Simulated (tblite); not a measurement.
**Run report: C$_{4}$H$_{7}$ClO, molecular dynamics (part 1 of 2)**

System: C$_{4}$H$_{7}$ClO (4-chloro-2-butanone).
Method: GFN2-xTB Langevin dynamics, gas phase (tblite 0.8.0).

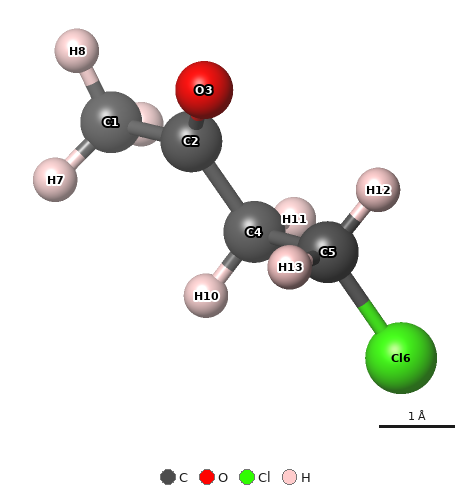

Fig. 1: The starting structure (ball-and-stick view, seen at a tilt; atoms are numbered from 1 in the order of the input). Bond lengths as drawn: C–C 1.51 to 1.52 Å, C–Cl 1.78 Å, C–H 1.09 Å and C–O 1.20 Å.

**Input**
```
{"job": {"dt": 1.5, "steps": 8000, "equilibration": 400, "friction": 0.005, "h_mass": 4.0, "temperature": 300, "xc": "GFN2-xTB", "basis": "xTB", "kind": "md"}, "charge": 0, "multiplicity": 1}
C     -2.005441     0.035425     0.251008
C     -0.555439     0.231741     0.609338
O     -0.190428     0.623514     1.686496
C      0.411998    -0.117119    -0.508765
C      1.855423    -0.012503    -0.046990
Cl     2.965076    -0.414937    -1.383815
H     -2.207874    -1.029696     0.155565
H     -2.641119     0.446617     1.030280
H     -2.232513     0.508356    -0.700730
H      0.197369    -1.127194    -0.863774
H      0.236352     0.566053    -1.343295
H      2.089501     1.000629     0.278106
H      2.059542    -0.708940     0.765663
```

The first line tells a small driver script what to run in tblite; the rest is the geometry in Å.

Hardware: 1 CPU thread, shared host.

Run as:
```bash
OMP_NUM_THREADS=1 python <driver script> task.json out
```

**Output**
```
t/fs     T/K   E - E0/eV
     0.0    282.1    -0.0000
   525.0    360.0     0.2692
  1050.0    277.6     0.3281
  1575.0    364.6     0.4273
  2100.0    277.3     0.2707
  2625.0    328.2     0.4802
  3150.0    249.1     0.3322
  3675.0    185.9     0.4610
  4200.0    171.4     0.4959
  4725.0    414.8     0.5079
  5250.0    413.3     0.3988
  5775.0    385.3     0.2964
  6300.0    317.0     0.4409
  6825.0    408.9     0.5162
  7350.0    251.4     0.5042
  7875.0    305.4     0.3597
  8400.0    254.8     0.6016
  8925.0    239.7     0.4448
  9450.0    333.6     0.4102
  9975.0    395.5     0.5163
 10500.0    287.0     0.3657
 11025.0    383.5     0.6311
 11550.0    289.5     0.3560
 12075.0    235.2     0.3657
 12600.0    414.9     0.3279
```

**Trajectory as extended XYZ (Å, eV, eV/Å), 25 frames, from step=0 to step=8400**
```
13
Properties=species:S:1:pos:R:3:forces:R:3 step=0 time_fs=0.0 energy=-564.33089 temperature=282.1
C    -2.0054    0.0354    0.2510   -0.0010   0.0000   0.0000
C    -0.5554    0.2317    0.6093   -0.0010   0.0020   0.0000
O    -0.1904    0.6235    1.6865    0.0020   0.0000   0.0010
C     0.4120   -0.1171   -0.5088    0.0000   0.0000   0.0000
C     1.8554   -0.0125   -0.0470    0.0010   0.0000  -0.0010
Cl    2.9651   -0.4149   -1.3838    0.0000   0.0010  -0.0010
H    -2.2079   -1.0297    0.1556   -0.0010   0.0000  -0.0010
H    -2.6411    0.4466    1.0303    0.0000   0.0000   0.0010
H    -2.2325    0.5084   -0.7007    0.0000  -0.0030  -0.0020
H     0.1974   -1.1272   -0.8638    0.0010  -0.0010   0.0000
H     0.2364    0.5661   -1.3433    0.0000   0.0010   0.0010
H     2.0895    1.0006    0.2781    0.0010   0.0000   0.0010
H     2.0595   -0.7089    0.7657   -0.0010   0.0000   0.0000
13
Properties=species:S:1:pos:R:3:forces:R:3 step=350 time_fs=525.0 energy=-564.06168 temperature=360.0
C    -1.7375    0.0477   -1.5458    0.6460  -0.5020   0.3700
C    -0.5505    0.7465   -0.9429    0.2380  -1.8220   0.0740
O    -0.6177    1.8281   -0.4661    0.2180   1.5010   0.5010
C     0.7113   -0.1275   -0.9135    1.1020   0.2180  -0.8020
C     1.9497    0.6552   -0.3995   -1.1700  -0.1620   0.8840
Cl    3.3852   -0.3934   -0.4637   -0.0200   0.2040  -0.1390
H    -1.7447   -0.9778   -1.1514   -0.4690   0.3840   0.1100
H    -2.6171    0.6429   -1.3157   -0.0910  -0.3820  -0.3030
H    -1.5292   -0.0878   -2.5940   -0.3420   0.2810  -0.4860
H     0.5811   -1.0704   -0.3446   -0.1110   0.5890  -0.4330
H     0.9978   -0.3472   -1.9875   -0.6220  -0.2410   0.9940
H     2.0242    1.5111   -1.0769    0.5300   0.0120   0.4590
H     1.8281    0.9525    0.6858    0.0900  -0.0800  -1.2290
13
Properties=species:S:1:pos:R:3:forces:R:3 step=700 time_fs=1050.0 energy=-564.00282 temperature=277.6
C    -1.2688   -0.5546   -1.1483   -0.1680   1.4400  -0.9180
C    -0.1760    0.4418   -1.5190    1.0930   0.0550   0.4290
O    -0.1036    1.1591   -2.4915   -0.5340  -0.9500   0.6520
C     0.9153    0.5741   -0.4000   -1.1000   1.3940   0.0080
C     2.2716    1.0837   -0.9126   -0.4820  -1.0530  -0.7100
Cl    3.2678    1.6964    0.3870    0.2500   0.2170   0.4350
H    -0.9012   -1.3777   -0.6210    0.7030  -0.9380   0.9930
H    -2.0499   -0.0549   -0.5833    0.1220   0.1720   0.2510
H    -1.7632   -0.9454   -2.0112   -0.2240  -0.0400  -0.8630
H     0.4180    1.3925    0.1852    0.4740  -0.3220  -0.1050
H     1.0160   -0.2538    0.3097    0.0160  -0.0360  -0.5670
H     2.7724    0.1964   -1.3302    0.1730   0.3080  -0.0170
H     2.2162    1.8528   -1.7006   -0.3240  -0.2460   0.4110
13
Properties=species:S:1:pos:R:3:forces:R:3 step=1050 time_fs=1575.0 energy=-563.90357 temperature=364.6
C    -2.4356   -0.3693   -0.7673   -0.0790   0.0890   0.3170
C    -1.1183   -0.5804   -1.4095    0.4280  -1.4570  -1.9880
O    -1.0063   -1.3043   -2.3963    0.0330   1.1440   1.2990
C     0.0948    0.0456   -0.7229   -0.3000  -1.8640   1.8130
C     0.5333    1.2389   -1.4789   -0.9570   1.6390   1.3830
Cl    1.5710    2.4384   -0.5908   -0.1230  -0.4530   0.0980
H    -2.5254   -1.1027    0.0063    0.2120  -0.3740   0.9020
H    -2.5686    0.6091   -0.3499    0.0780   0.4580   0.2140
H    -3.2624   -0.6163   -1.3884   -0.4970   0.0430  -1.0070
H    -0.2756    0.2248    0.3336    0.7920   0.2940  -1.0000
H     0.8797   -0.7557   -0.6748   -0.4370   0.7330  -0.0320
H     1.0586    1.0268   -2.3427    0.9480  -0.6080  -1.6810
H    -0.3693    1.8011   -1.6979   -0.0970   0.3570  -0.3170
13
Properties=species:S:1:pos:R:3:forces:R:3 step=1400 time_fs=2100.0 energy=-564.06018 temperature=277.3
C    -1.7576   -0.5326   -1.7547   -0.1660   0.2240   0.2650
C    -0.2322   -0.6147   -1.7114   -0.0850  -0.5040  -0.7340
O     0.4160   -1.4898   -2.2502   -0.7870   0.6600   0.5740
C     0.4132    0.5900   -1.0612    0.8500  -0.7680  -0.3080
C     0.5735    1.6892   -2.1080   -1.1030   0.0460   0.3260
Cl    1.3877    3.0089   -1.2600    0.1360   0.5170  -0.2200
H    -2.2453   -0.3388   -0.7924    0.5890   0.3830   0.0000
H    -2.0956    0.2403   -2.4627    0.3580  -0.1890   0.2820
H    -2.2133   -1.4523   -2.0492    0.0780  -0.7710  -0.5980
H    -0.2102    0.8959   -0.2318    0.0940   0.3580   0.1500
H     1.4426    0.3428   -0.7298   -0.5860  -0.1060   0.0780
H     1.1378    1.4112   -2.9969    0.1270  -0.1170   0.2240
H    -0.4441    2.0027   -2.4066    0.4950   0.2690  -0.0410
13
Properties=species:S:1:pos:R:3:forces:R:3 step=1750 time_fs=2625.0 energy=-563.85066 temperature=328.2
C     0.4685   -1.2138   -3.0997   -0.2490   0.2420  -0.0860
C     1.4303   -0.7796   -2.0222    2.2600  -2.1940  -1.1460
O     2.5526   -1.3404   -1.9677   -2.9720   1.9300   0.3700
C     0.9606    0.3645   -1.1493    2.2420  -0.6800  -0.8430
C     1.9964    1.4943   -1.4717   -1.1340  -1.0040  -0.0550
Cl    1.8091    2.8345   -0.3570    0.1500   0.2810   0.0960
H    -0.5493   -1.3562   -2.7343    0.1130   0.0190   0.1790
H     0.4099   -0.3642   -3.8112    0.1600  -0.6920   0.0960
H     0.8051   -2.1570   -3.5478   -0.0270   0.5510  -0.1310
H    -0.0728    0.5705   -1.3198   -0.3570   0.5010  -0.0370
H     1.1517   -0.0861   -0.2021   -0.1350   0.3910   1.2790
H     3.0045    1.0811   -1.4790    0.0300   0.1000   0.4890
H     1.7878    1.7989   -2.4892   -0.0830   0.5550  -0.2110
13
Properties=species:S:1:pos:R:3:forces:R:3 step=2100 time_fs=3150.0 energy=-563.99867 temperature=249.1
C     3.9148   -1.1101   -1.4531   -1.0290   1.0720  -0.7630
C     3.7617    0.3274   -0.9581    0.4980  -0.9070   0.2360
O     4.7050    0.9882   -0.5844   -0.9730  -0.1120  -0.2800
C     2.3030    0.7911   -0.9311   -0.3120  -0.2360   0.6940
C     2.1727    1.8262    0.1854    0.7040   0.3670   0.3500
Cl    0.4824    2.0230    0.5817   -0.5610   0.2060   0.2580
H     3.3635   -1.7700   -0.8106   -0.4030  -0.2240   0.1600
H     3.4430   -1.0662   -2.4551    0.2620  -0.4870   0.4390
H     4.9128   -1.4764   -1.5185    0.7360   0.1440  -0.0610
H     2.0488    1.3296   -1.8166    0.1350   0.2580  -1.0300
H     1.4749    0.0021   -0.8713    1.5350   0.6020   0.2860
H     2.7297    1.5535    1.0947   -0.3080  -0.2500  -0.1560
H     2.5856    2.8136   -0.1009   -0.2840  -0.4340  -0.1310
13
Properties=species:S:1:pos:R:3:forces:R:3 step=2450 time_fs=3675.0 energy=-563.86988 temperature=185.9
C     5.2521   -0.2304   -1.6722   -1.1530   3.0260  -0.1430
C     4.5103    0.6720   -0.6719   -0.2040   0.2750   0.7130
O     5.0589    1.4645    0.0679   -0.3000  -0.7640  -0.8130
C     2.9477    0.5415   -0.6460    1.0840  -1.0770   0.6140
C     2.2851    1.6520    0.1255   -0.1710   0.8310   0.7910
Cl    0.6340    1.8676   -0.5830    0.1400   0.0020   0.4850
H     6.2180   -0.4731   -1.3859    1.6950  -0.2970   0.8870
H     4.7019   -1.0881   -1.8537   -1.0490  -1.4040  -0.6540
H     5.3664    0.4349   -2.5622   -0.2900  -0.7110   0.3100
H     2.5416    0.5854   -1.6417    0.1410  -0.1530  -0.5600
H     2.7054   -0.4532   -0.2277    0.1340   0.2940  -0.1660
H     2.1943    1.6041    1.2836    0.2300  -0.2060  -2.0260
H     2.8434    2.5445   -0.1856   -0.2570   0.1840   0.5630
13
Properties=species:S:1:pos:R:3:forces:R:3 step=2800 time_fs=4200.0 energy=-563.83496 temperature=171.4
C     5.3128    0.7893   -1.7960   -2.3490   2.1800  -0.5860
C     4.3960    1.4158   -0.7477    1.1500  -0.6490   1.2920
O     4.8211    1.8892    0.2961   -0.4550  -0.1250  -1.3430
C     2.9438    1.1500   -0.9736   -0.6190   0.7030  -0.0820
C     2.1304    2.3897   -0.5675    0.0790  -0.6810   0.6940
Cl    0.4792    2.0995   -1.1373   -0.3330   0.3200   0.0130
H     6.2625    0.9191   -1.4071    1.8950  -0.6490   0.3090
H     4.8779   -0.1438   -2.0638    0.4400  -0.9080   0.0730
H     5.2085    1.4180   -2.7056    0.1910  -0.2180   0.3450
H     2.6913    1.1107   -2.0443    0.3830  -0.8270   0.2600
H     2.7157    0.2215   -0.4101   -0.2360   0.5620  -0.4480
H     2.0872    2.6371    0.5044    0.1010  -0.3210  -0.3290
H     2.5939    3.2017   -1.1015   -0.2470   0.6130  -0.1980
13
Properties=species:S:1:pos:R:3:forces:R:3 step=3150 time_fs=4725.0 energy=-563.82299 temperature=414.8
C     6.2058    1.0884   -1.0671    1.5850  -0.3160  -1.8150
C     5.1787    2.1263   -1.3158   -0.9900  -0.8350   0.2240
O     5.1367    3.0866   -0.6022   -0.5200   0.8220  -0.3700
C     4.1334    1.7236   -2.4058   -0.8160  -0.1190   1.6050
C     2.7786    2.4274   -2.0083   -0.1730   0.4140   0.6850
Cl    1.2954    1.8227   -2.8580    0.7000  -0.0390   0.0350
H     7.0080    1.5300   -0.4765   -0.1400  -0.2350   0.2410
H     5.8829    0.1354   -0.6656   -0.2510   0.2050   0.1110
H     6.6408    0.8848   -2.0845   -0.1580  -0.1750   0.7900
H     4.4903    1.9587   -3.4115   -0.2770   0.2670   0.2460
H     4.0556    0.6027   -2.3425   -0.1770   1.0010  -0.0760
H     2.4655    2.3677   -0.8861    1.0540  -0.2360  -1.7570
H     2.8174    3.5164   -2.2459    0.1630  -0.7550   0.0810
13
Properties=species:S:1:pos:R:3:forces:R:3 step=3500 time_fs=5250.0 energy=-563.93206 temperature=413.3
C     5.1051    2.2193   -0.7329   -0.9220  -0.6240   1.0110
C     3.8116    2.7362   -1.3255   -0.2420   2.2500  -0.6990
O     3.5149    3.9409   -1.2918    0.5700  -2.7050   0.1520
C     2.9719    1.7222   -2.1099    0.9550   0.0860  -0.7490
C     1.7486    2.3550   -2.7782   -0.4990  -1.6660  -0.2830
Cl    0.7621    0.9520   -3.6399    0.8550   1.2650   0.8450
H     5.7551    2.9973   -0.4363    0.4950   1.1450   0.0430
H     4.8898    1.6894    0.2028   -0.3870   0.0480   0.0210
H     5.6803    1.5021   -1.2724   -0.0220  -0.3580  -0.9860
H     3.7000    1.2752   -2.8722   -1.0140   0.6110   0.6410
H     2.6950    0.8863   -1.4835   -0.1910  -0.0950   0.3230
H     1.0450    2.8209   -2.0738    0.3850  -0.2270  -0.2950
H     2.0190    3.0008   -3.5970    0.0160   0.2710  -0.0240
13
Properties=species:S:1:pos:R:3:forces:R:3 step=3850 time_fs=5775.0 energy=-564.03453 temperature=385.3
C     4.5083    3.0886   -0.8551    0.0360   1.6520   0.5220
C     3.6940    2.9723   -2.1012    0.0830   1.3600  -0.3390
O     3.9321    3.6466   -3.0767   -0.2210  -0.4440   0.0370
C     2.5386    2.0399   -1.9533   -0.4970  -0.0140  -1.1500
C     1.4954    2.0951   -3.1108    2.0810   1.1540  -0.3890
Cl    0.0703    1.3587   -2.5733   -1.5480  -0.8580   0.3060
H     4.0457    3.6153    0.0008   -0.4270  -0.3190  -0.5990
H     4.7306    2.1256   -0.5348    0.6400  -1.6160   0.6870
H     5.4008    3.6809   -1.0215    0.2990  -0.1670  -0.3480
H     2.9268    1.0402   -1.8344    0.0400  -0.4800  -0.0700
H     2.0471    2.2978   -1.0385   -0.4290   0.1540   0.6430
H     1.2841    3.1472   -3.3877    0.0950  -0.3130   0.2930
H     1.8857    1.6259   -4.0311   -0.1520  -0.1090   0.4080
13
Properties=species:S:1:pos:R:3:forces:R:3 step=4200 time_fs=6300.0 energy=-563.88994 temperature=317.0
C     4.0781    4.1539   -1.7357   -0.0090  -2.5340   0.4370
C     3.2862    2.9628   -2.3098    0.9000   0.3740   1.5300
O     3.8776    2.1068   -2.8977    0.2210  -0.3920  -0.8570
C     1.8695    2.7477   -1.8402   -0.8990   1.7710   0.1860
C     1.0661    2.2768   -3.0197   -1.0380  -1.3400  -0.8960
Cl   -0.4361    1.3170   -2.5481    0.4440   0.5200   0.0860
H     3.6100    5.0699   -1.7179   -1.1420   1.7600  -0.1500
H     4.3476    3.8834   -0.7046   -0.2430   0.0000  -0.1410
H     4.9895    4.1647   -2.2727    0.9080   0.3180  -0.6070
H     1.8682    2.0402   -0.9942   -0.0060   0.2040  -0.4530
H     1.4387    3.7330   -1.5127    0.3500  -0.8460   0.1320
H     0.6538    3.0839   -3.6848    0.7240  -0.7240   0.6300
H     1.6291    1.4834   -3.5706   -0.2090   0.8890   0.1030
```

Timing: the tblite run behind this (13 atoms in its input) needed 32 s (wall time) on one thread of Arm Neoverse V2, with a peak memory of 0.48 GiB. The machine was shared, so the time is rough.
